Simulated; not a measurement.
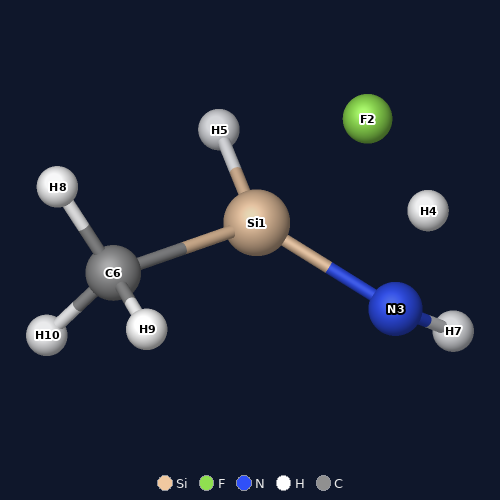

The system is the reacting system CH6FNSi (fragments CH₆FNSi where the first distance is long, CH₅NSi + FH where the second is long); the picture shows the reference structure. 
- The first coordinate is: distance F2–H4 (bond that forms); the second: distance N3–H4 (bond that breaks).
- Relaxed at each point: all other coordinates.
- The scan uses an 11 × 11 grid.
- Points are written as (first, second).
- Energies are in kcal/mol, from a guessed transition structure relaxed with its forming and breaking bonds held.
- Energies and slopes of some neighbouring points disagree (a jump in structure or state, or too coarse a mesh). The reference is spin-restricted, so regions where a bond is pulled apart into radicals lie too high.
- These are results of an electronic-structure code, RHF/def2-SVP, not measurements.

Its coordinates:

```xyz
10

Si   -0.1401    0.5297   -0.0151
F     1.7817    0.4414   -0.5636
N    -0.2918    0.3285   -1.6461
H     1.0394    0.3715   -1.5144
H    -0.3083    1.8315    0.6536
C    -0.2993   -0.8864    1.1672
H    -0.7567    0.9138   -2.3094
H     0.3313   -0.7394    2.0462
H    -0.0202   -1.8191    0.6763
H    -1.3360   -0.9714    1.5055
```

Range: distance F2–H4 (bond that forms) from 0.819 to 2.019 Å; distance N3–H4 (bond that breaks) from 0.918 to 2.418 Å.

**Predict the map.**

The lowest grid point is at (2.019 Å, 1.002 Å), −73 kcal/mol from a guessed transition structure relaxed with its forming and breaking bonds held. It lies at the edge of the scanned range, so the true minimum may lie outside. Some other grid points that lie below all their computed neighbours, which need not make them true minima: (0.886 Å, 1.878 Å) (71 kcal/mol higher). The highest grid point, (0.819 Å, 0.918 Å), lies 226 kcal/mol above the lowest.

```tsv
second ↓, first →	0.819	0.886	0.979	1.085	1.201	1.324	1.453	1.587	1.727	1.871	2.019
2.418	9	2	5	18	39	58	72	80	82	81	79
2.233	8	1	3	16	36	52	63	68	68	67	65
2.053	7	−1	1	13	31	43	51	53	52	50	48
1.878	7	−2	−1	15	25	33	36	37	35	32	30
1.710	8	−1	−2	11	17	20	20	19	16	13	10
1.549	12	1	8	7	7	6	3	−1	−5	−8	−11
1.395	21	22	9	2	−3	−8	−14	−20	−25	−29	−33
1.251	38	33	14	1	−11	−21	−30	−37	−44	−49	−53
1.119	66	52	25	4	−13	−28	−40	−50	−57	−63	−68
1.002	107	84	47	17	−7	−26	−41	−53	−62	−68	−73
0.918	153	120	75	37	8	−15	−32	−45	−55	−62	−68
```

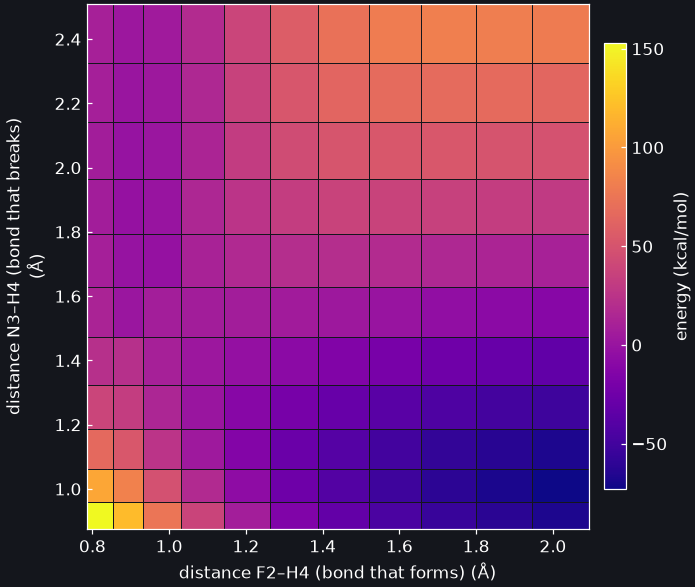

The picture shows one coloured cell a grid point.

Time for the 121 points that were run: 28 min on 1 thread of Intel(R) Xeon(R) Platinum 8488C (Sapphire Rapids), with other jobs on the host.
